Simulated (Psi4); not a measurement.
**Run report: CH2P2, single-point calculation**

The run: single-point calculation of CH2P2, SMILES P#CP. Method and program: HF/def2-SVP, RHF (Psi4 1.11).

The geometry comes from this level: GFN2-xTB.

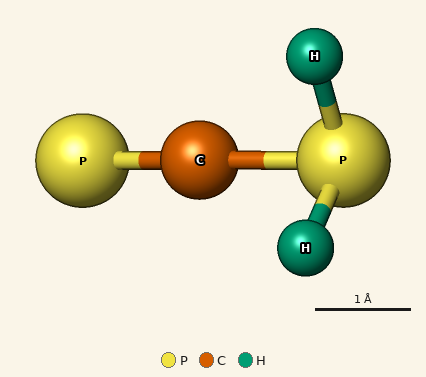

*The input geometry (ball-and-stick view, seen at a tilt).*

Key numbers:

```tsv
quantity	value
outcome	converged
total energy	−720.199318 hartree
basis functions	60
HOMO	−9.30 eV
LUMO	1.89 eV
dipole moment	0.73 D
hardware	1 thread of Intel Xeon (Sapphire Rapids), 16 GiB of memory available, shared host
wall time	1.6 s
peak memory	0.2 GiB
```

Input (input.in):
```
memory 1600 MB

molecule geom {
  P     -0.184270    -1.526160     1.855470
  C     -0.179400    -0.463280     0.711510
  P     -0.345190     0.838030    -0.445400
  H     -0.313860     0.025160    -1.585910
  H      1.022730     1.126250    -0.535670
  symmetry c1
}

set globals {
  basis def2-SVP
  puream true
  scf_type df
  df_basis_scf cc-pvqz-jkfit
}

E, wfn = energy("hf", return_wfn=True)
print_variables()
```

Launch command:
```bash
psi4 -n 1 input.in input.out
```

The program's output:
```
Psi4 1.11 release

   => Loading Basis Set <=

    Name: DEF2-SVP
    Role: ORBITAL
    Keyword: BASIS

         ---------------------------------------------------------
                                   SCF
                              RHF Reference
                        1 Threads,   1525 MiB Core
         ---------------------------------------------------------

  ==> Geometry <==

    Molecular point group: c1
    Full point group: C1

    Geometry (in Angstrom), charge = 0, multiplicity = 1:

       Center              X                  Y                   Z               Mass
    ------------   -----------------  -----------------  -----------------  -----------------
         P            0.050551034238    -1.187668153900     1.196267540808    30.973761998420
         C            0.055421034238    -0.124788153900     0.052307540808    12.000000000000
         P           -0.110368965762     1.176521846100    -1.104602459192    30.973761998420
         H           -0.079038965762     0.363651846100    -2.245112459192     1.007825032230
         H            1.257551034238     1.464741846100    -1.194872459192     1.007825032230

  Running in c1 symmetry.

  Rotational constants: A =      4.41362  B =      0.09484  C =      0.09468 [cm^-1]
  Rotational constants: A = 132317.10046  B =   2843.32683  C =   2838.29453 [MHz]
  Nuclear repulsion =  112.277776165079032

  Charge       = 0
  Multiplicity = 1
  Electrons    = 38
  Nalpha       = 19
  Nbeta        = 19

  ==> Algorithm <==

  SCF Algorithm Type is DF.
  DIIS enabled.
  MOM disabled.
  Fractional occupation disabled.
  Guess Type is SAD.
  Energy threshold   = 1.00e-06
  Density threshold  = 1.00e-06
  Integral threshold = 1.00e-12

  ==> Primary Basis <==

  Basis Set: DEF2-SVP
    Blend: DEF2-SVP
    Number of shells: 28
    Number of basis functions: 60
    Number of Cartesian functions: 63
    Spherical Harmonics?: true
    Max angular momentum: 2

   => Loading Basis Set <=

    Name: CC-PVQZ-JKFIT
    Role: JKFIT
    Keyword: DF_BASIS_SCF

  ==> Integral Setup <==

  DFHelper Memory: AOs need 0.016 GiB; user supplied 1.118 GiB.
  SCF_SUBTYPE=INCORE selected. In-core MEM_DF algorithm will be used.
  Using in-core AOs.

  ==> MemDFJK: Density-Fitted J/K Matrices <==

    J tasked:                   Yes
    K tasked:                   Yes
    wK tasked:                   No
    Memory [MiB]:              1144
    Algorithm:                 Core
    Schwarz Cutoff:           1E-12
    Mask sparsity (%):       2.0556
    Fitting Condition:        1E-10

   => Auxiliary Basis Set <=

  Basis Set: CC-PVQZ-JKFIT
    Blend: CC-PVQZ-JKFIT
    Number of shells: 134
    Number of basis functions: 504
    Number of Cartesian functions: 656
    Spherical Harmonics?: true
    Max angular momentum: 5

  Minimum eigenvalue in the overlap matrix is 4.9690656612E-03.
  Reciprocal condition number of the overlap matrix is 1.1481123153E-03.
    Using symmetric orthogonalization.

  ==> Pre-Iterations <==

  SCF Guess: Superposition of Atomic Densities via on-the-fly atomic UHF (no occupation information).

   -------------------------
    Irrep   Nso     Nmo
   -------------------------
     A         60      60
   -------------------------
    Total      60      60
   -------------------------

  ==> Iterations <==

                           Total Energy        Delta E     RMS |[F,P]|

   @DF-RHF iter SAD:  -719.57235622951464   -7.19572e+02   0.00000e+00
   @DF-RHF iter   1:  -720.14981059294894   -5.77454e-01   3.69558e-03 DIIS/ADIIS
   @DF-RHF iter   2:  -720.18481965756132   -3.50091e-02   2.37221e-03 DIIS/ADIIS
   @DF-RHF iter   3:  -720.19645544817831   -1.16358e-02   8.63650e-04 DIIS/ADIIS
   @DF-RHF iter   4:  -720.19900257572112   -2.54713e-03   2.62306e-04 DIIS/ADIIS
   @DF-RHF iter   5:  -720.19929770497890   -2.95129e-04   5.35047e-05 DIIS
   @DF-RHF iter   6:  -720.19931516479630   -1.74598e-05   1.51437e-05 DIIS
   @DF-RHF iter   7:  -720.19931717035581   -2.00556e-06   6.79157e-06 DIIS
   @DF-RHF iter   8:  -720.19931786289601   -6.92540e-07   3.97230e-06 DIIS
   @DF-RHF iter   9:  -720.19931823516629   -3.72270e-07   1.81335e-06 DIIS
   @DF-RHF iter  10:  -720.19931832393274   -8.87665e-08   4.77365e-07 DIIS
  Energy and wave function converged.

  ==> Post-Iterations <==

    Orbital Energies [Eh]
    ---------------------

    Doubly Occupied:

       1A    -79.939120     2A    -79.920614     3A    -11.273712
       4A     -7.509610     5A     -7.493677     6A     -5.408813
       7A     -5.408107     8A     -5.406798     9A     -5.390903
      10A     -5.390292    11A     -5.389885    12A     -0.984180
      13A     -0.863211    14A     -0.623027    15A     -0.548991
      16A     -0.484890    17A     -0.439311    18A     -0.375003
      19A     -0.341598

    Virtual:

      20A      0.069403    21A      0.081196    22A      0.184679
      23A      0.192544    24A      0.227427    25A      0.283204
      26A      0.401926    27A      0.478178    28A      0.482391
      29A      0.617935    30A      0.651862    31A      0.669500
      32A      0.693867    33A      0.772989    34A      0.778728
      35A      0.788731    36A      0.788843    37A      0.792039
      38A      0.815417    39A      0.820216    40A      0.852893
      41A      0.863082    42A      0.898907    43A      0.986649
      44A      1.018483    45A      1.034667    46A      1.170821
      47A      1.231728    48A      1.233248    49A      1.493024
      50A      1.729275    51A      1.755630    52A      1.903436
      53A      1.957020    54A      2.003560    55A      2.029866
      56A      2.263254    57A      2.291933    58A      2.486313
      59A      2.540166    60A      2.826055

    Final Occupation by Irrep:
              A
    DOCC [    19 ]
    NA   [    19 ]
    NB   [    19 ]

  @DF-RHF Final Energy:  -720.19931832393274

   => Energetics <=

    Nuclear Repulsion Energy =            112.2777761650790325
    One-Electron Energy =               -1218.5707013820699558
    Two-Electron Energy =                 386.0936068930582223
    Total Energy =                       -720.1993183239326299

Computation Completed

Properties will be evaluated at   0.000000,   0.000000,   0.000000 [a0]

Properties computed using the SCF density matrix

 Multipole Moments:

 ------------------------------------------------------------------------------------
     Multipole            Electronic (a.u.)      Nuclear  (a.u.)        Total (a.u.)
 ------------------------------------------------------------------------------------

 L = 1.  Multiply by 2.5417464519 to convert [e a0] to [Debye]
 Dipole X            :         -0.9818783            1.1598559            0.1779775
 Dipole Y            :         -1.7222639            1.7243187            0.0020548
 Dipole Z            :          3.0860295           -3.3092193           -0.2231898
 Magnitude           :                                                    0.2854714

 ------------------------------------------------------------------------------------

	total time  =          0 seconds =       0.00 minutes

  Variable Map:
  ----------------------------------------------------------------------------
  "CURRENT ENERGY"           =>    -720.199318323933
  "CURRENT REFERENCE ENERGY" =>    -720.199318323933
  "DD SOLVATION ENERGY"      =>       0.000000000000
  "HF KINETIC ENERGY"        =>     719.905790509281
  "HF POTENTIAL ENERGY"      =>   -1440.105108833213
  "HF TOTAL ENERGY"          =>    -720.199318323933
  "HF VIRIAL RATIO"          =>       2.000407730871
  "NUCLEAR REPULSION ENERGY" =>     112.277776165079
  "ONE-ELECTRON ENERGY"      =>   -1218.570701382070
  "PCM POLARIZATION ENERGY"  =>       0.000000000000
  "PE ENERGY"                =>       0.000000000000
  "SCF ITERATION ENERGY"     =>    -720.199318323933
  "SCF ITERATIONS"           =>      10.000000000000
  "SCF TOTAL ENERGY"         =>    -720.199318323933
  "TWO-ELECTRON ENERGY"      =>     386.093606893058

  Array Variable Map:
  ----------------------------------------------------------------------------
  "CURRENT DIPOLE"           =>       0.177977539553 ... -0.223189814201 1 by 3
  "SCF DIPOLE"               =>       0.177977539553 ... -0.223189814201 1 by 3
  "SCF TOTAL ENERGIES"       =>    -719.572356229515 ... -720.199318323933 1 by 11

    Psi4 run time: 0:00:00.74
```

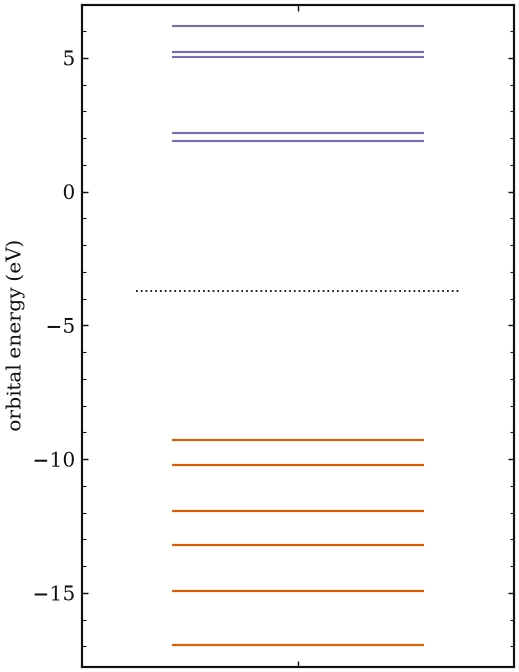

*Orbital energies near the frontier; the dotted line parts filled from empty levels, and levels within 0.02 eV of each other stand side by side.*

Highest filled −9.30 eV, lowest empty 1.89 eV, 11.19 eV apart.
